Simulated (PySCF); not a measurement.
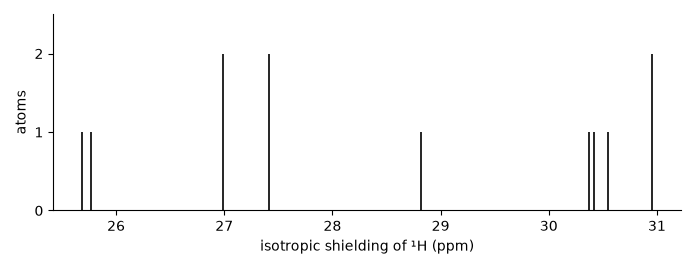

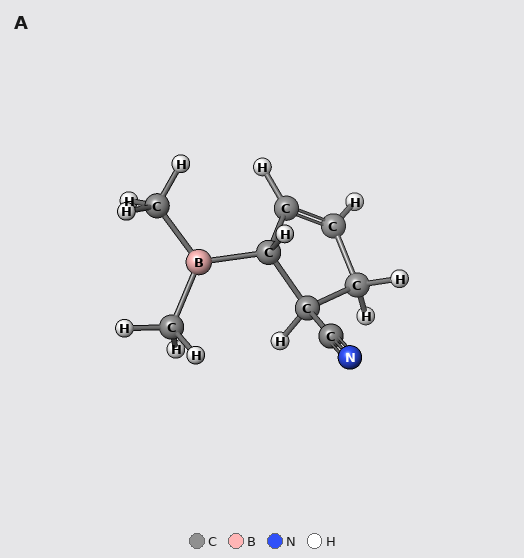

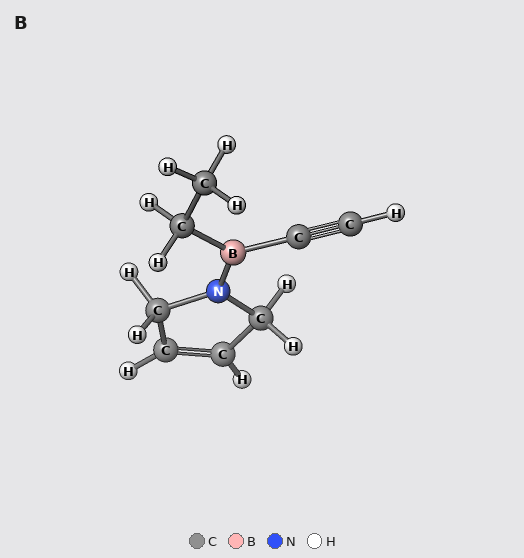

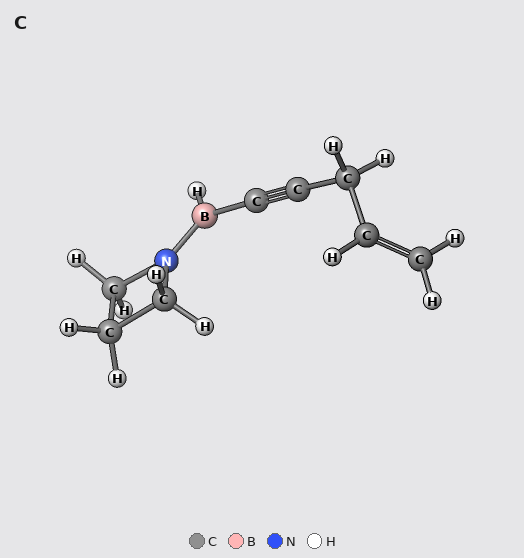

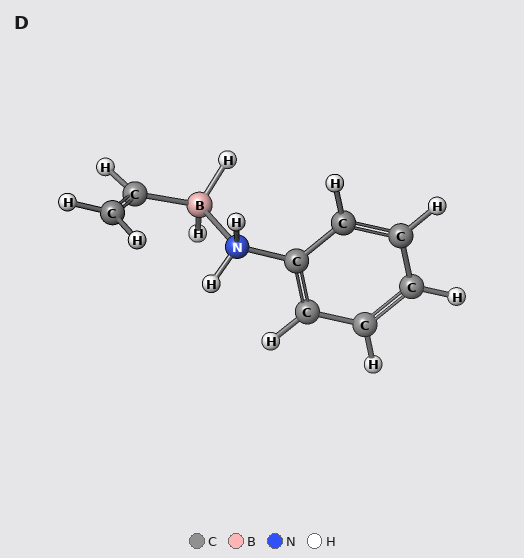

The sticks are computed shieldings of one of the molecules, for one fixed geometry (GFN2-xTB) with near-equal lines merged to their mean. Low shielding means a high chemical shift. Method: GIAO PBE0/pcSseg-1 NMR shielding, non-relativistic, gas phase (PySCF 2.14.0).

Match the spectrum to a structure.

B, `C#CB(CC)N1CC=CC1`. Its 12 H atoms give lines at 25.68, 25.77, 26.98 (2 atoms), 27.41 (2 atoms), 28.82, 30.38, 30.42, 30.55, 30.96 (2 atoms) ppm.

The geometry is semi-empirical. Around B such bond lengths and angles can be off by a tenth of an ångström or more and by several degrees, and values that hang on the shape move with them.

Run times: 4 timed runs behind this (PBE0/pcSseg-1 NMR shielding; inputs of 22 atoms) took 55 to 59 s of wall time each, on one thread of Arm Neoverse V1. The hosts were shared, so the times are rough.
